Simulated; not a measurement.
# Au/AlN/Ti, plane by plane

A film of AlN between Au and Ti, with empty space beyond the electrodes. The picture shows the structure after relaxing the atoms with PBE.

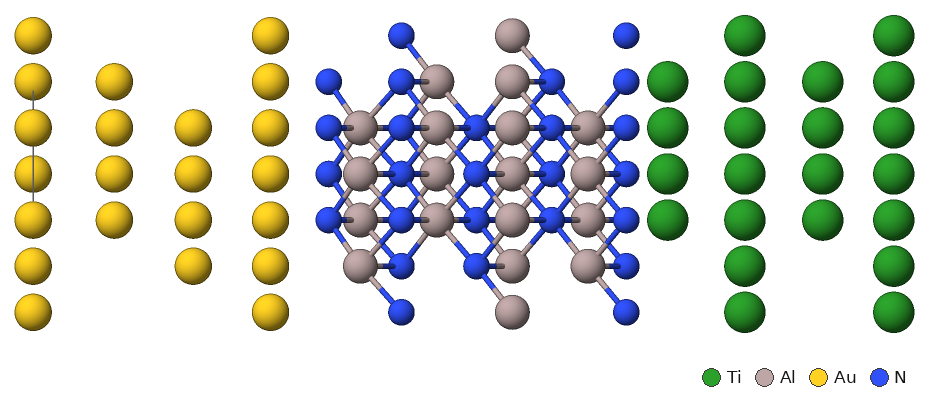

AlN has the rock-salt structure here. Left to right the picture shows four planes of Au, nine planes that each hold Al or N, and four planes of Ti. From its first to its last plane the AlN film measures 9.29 Å. Next to it the electrodes' nearest planes stand 1.82 Å away on the left and 1.29 Å on the right. To share one net in the plane, the materials are stretched (+) or compressed (−) along the interface: Au by −2.2 % and Ti by −1.8 %.

| plane | atoms | distance to the next (Å) |
| --- | --- | --- |
| 1 | 1 Au | 2.53 |
| 2 | 1 Au | 2.46 |
| 3 | 1 Au | 2.41 |
| 4 | 1 Au | 1.82 |
| 5 | 1 N | 0.99 |
| 6 | 1 Al | 1.28 |
| 7 | 1 N | 1.10 |
| 8 | 1 Al | 1.24 |
| 9 | 1 N | 1.12 |
| 10 | 1 Al | 1.23 |
| 11 | 1 N | 1.13 |
| 12 | 1 Al | 1.20 |
| 13 | 1 N | 1.29 |
| 14 | 1 Ti | 2.41 |
| 15 | 1 Ti | 2.43 |
| 16 | 1 Ti | 2.22 |
| 17 | 1 Ti |  |

The run (relaxation of atoms, PBE, Ti4Al4Au4N5, 17 atoms, k-mesh 12×12×1, cutoff 420 eV) took 1.7 min on 4 threads of Arm Neoverse V1, shared host.
